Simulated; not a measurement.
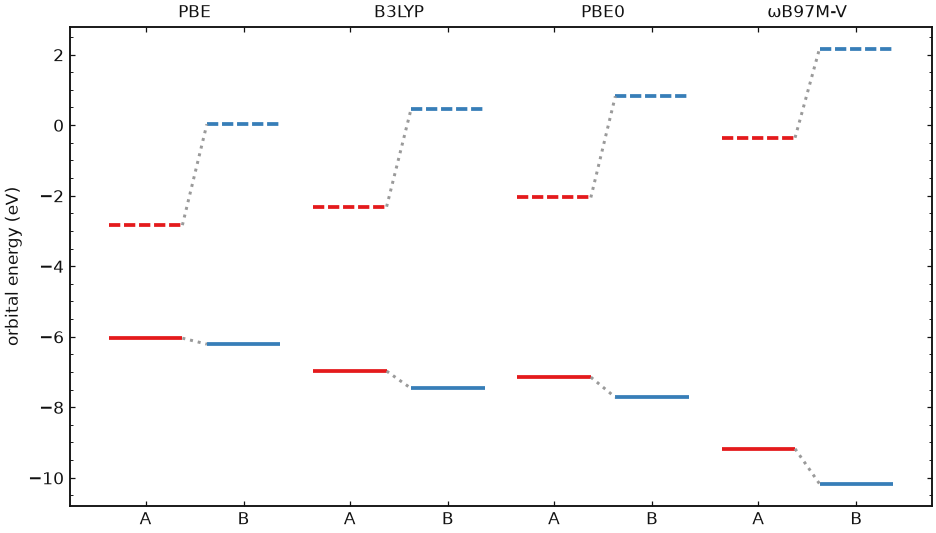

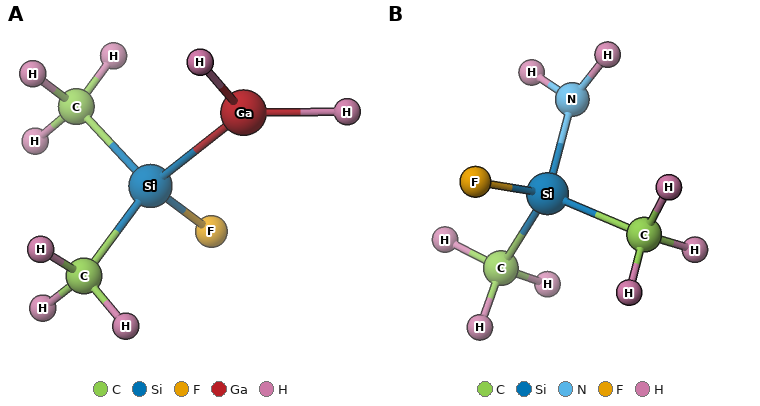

One change: A, C₂H₈FGaSi (SMILES C[Si](C)(F)[GaH2]), becomes B, C₂H₈FNSi (SMILES C[Si](C)(N)F). GaH₂ on Si is replaced by NH₂. HOMO (solid) and LUMO (dashed) computed in def2-TZVPP at PBE0-D4/def2-TZVP geometries, both minima by their frequencies, gas phase. Empty levels above zero depend strongly on the basis.

**What does the change do to HOMO and LUMO?**

PBE: the HOMO falls by 0.17 eV, the LUMO rises by 2.86 eV, and the separation goes from 3.20 to 6.24 eV. B3LYP: the HOMO falls by 0.49 eV, the LUMO rises by 2.77 eV, and the separation goes from 4.66 to 7.93 eV. PBE0: the HOMO falls by 0.57 eV, the LUMO rises by 2.87 eV, and the separation goes from 5.09 to 8.54 eV. ωB97M-V: the HOMO falls by 1.00 eV, the LUMO rises by 2.53 eV, and the separation goes from 8.82 to 12.35 eV.

**Do the functionals agree on the effect?**

They agree on the direction for both levels; the HOMO shift lies between −1.00 and −0.17 eV and the LUMO shift between 2.53 and 2.87 eV, while the separations themselves differ by up to 6.1 eV between functionals.
